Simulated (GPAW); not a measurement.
AlH2O: property calculation

- system: AlH2O, multiplicity 2
- method: WC/plane waves, UKS, scalar-relativistic datasets (GPAW 26.7.0)

The geometry comes from this level: GFN2-xTB.

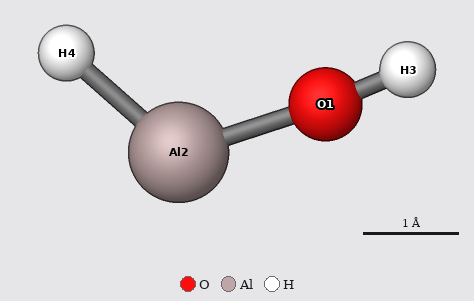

Fig. 1: The structure (ball-and-stick view, seen at a tilt; atoms are numbered from 1 in the order of the input). Sticks mark near contacts. Bond lengths as drawn: Al–H 1.58 Å, Al–O 1.65 Å and H–O 0.95 Å.

Input file (gs.py)
```python
import numpy as np
from ase.io import read
from ase.units import Debye
from gpaw import GPAW, PW, setup_paths
from gpaw.atom.configurations import parameters
from gpaw.atom.generator import Generator

# Structure
mol = read('gs.sdf')
mol.center(vacuum=4.5)
mol.set_initial_magnetic_moments([1 / len(mol)] * len(mol))

# No datasets are shipped for this functional: make them
for symbol in ['Al', 'H', 'O']:
    Generator(symbol, xcname='WC', scalarrel=True, nofiles=True, txt=None).run(**parameters[symbol])
setup_paths.insert(0, '.')

# Ground state
calc = GPAW(mode={'name': 'pw', 'ecut': 500},
            symmetry='off',
            occupations={'name': 'fermi-dirac', 'width': 0.0, 'fixmagmom': True},
            xc='WC',
            maxiter=120,
            txt='gs.txt')
mol.calc = calc

energy = mol.get_potential_energy()
print(f'Energy                  {energy:.5f} eV')
dipole = mol.get_dipole_moment() / Debye
print(f'Dipole: {np.linalg.norm(dipole):.3f} D')
```

File gs.sdf
```

     RDKit          3D

  4  3  0  0  0  0  0  0  0  0999 V2000
    0.2282   -0.6994    0.4602 O   0  0  0  0  0  0  0  0  0  0  0  0
    0.2134    0.9012    0.0749 Al  0  0  0  0  0  2  0  0  0  0  0  0
    0.1884   -1.6348    0.6217 H   0  0  0  0  0  0  0  0  0  0  0  0
   -0.6300    1.4330   -1.1568 H   0  0  0  0  0  0  0  0  0  0  0  0
  2  1  1  0
  3  1  1  0
  4  2  1  0
M  RAD  1   2   2
M  END
$$$$
```

Hardware: 1 thread of Intel Xeon @ 2.70GHz, 189 GiB of memory available, shared host.

Launched with:
```bash
python3 gs.py
```

Output
```
Energy                  -16.42517 eV
Dipole: 1.036 D
```

Summary

```tsv
quantity	value
outcome	converged
energy relative to the program's reference atoms	−16.4252 eV
dipole moment	1.04 D
wall time	33 s
peak memory	0.63 GiB
```

Remarks

Further notes kept with the run: datasets made with stock radii, not tested.
